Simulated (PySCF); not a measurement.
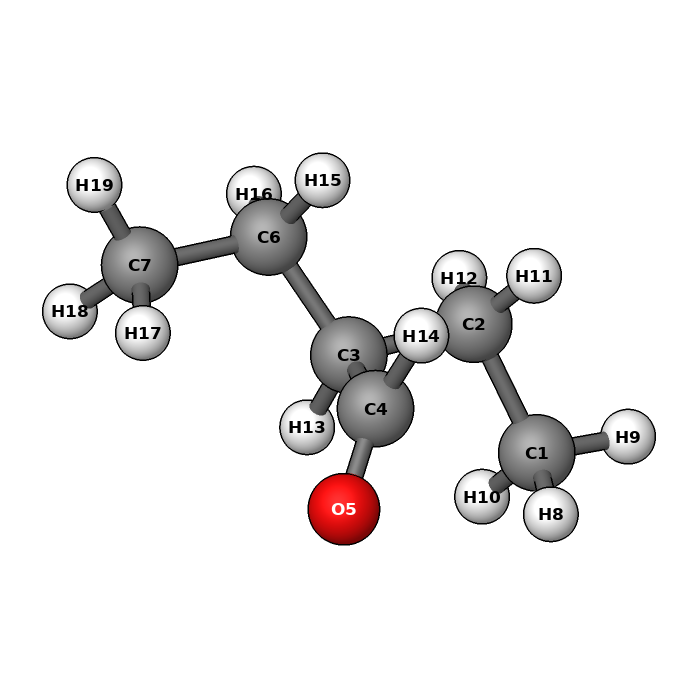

Geometry: a frame of a GFN2-xTB molecular-dynamics simulation, not a minimum. Method: GIAO PBE0/pcSseg-1 NMR shielding, non-relativistic, gas phase (PySCF 2.14.0). Principal shieldings σ11 ≤ σ22 ≤ σ33, span Ω = σ33 − σ11, skew κ = 3(σiso − σ22)/Ω.

Give the shielding tensors of the O atoms.

| atom | σ11 | σ22 | σ33 | σiso | Ω | κ |
| --- | --- | --- | --- | --- | --- | --- |
| O5 | −979.0 | −483.7 | 327.7 | −378.3 | 1306.7 | 0.24 |

Shieldings and span in ppm.

The PBE0/pcSseg-1 NMR shielding run behind this (19 atoms in its input) took 75 s on one thread (processor not recorded).
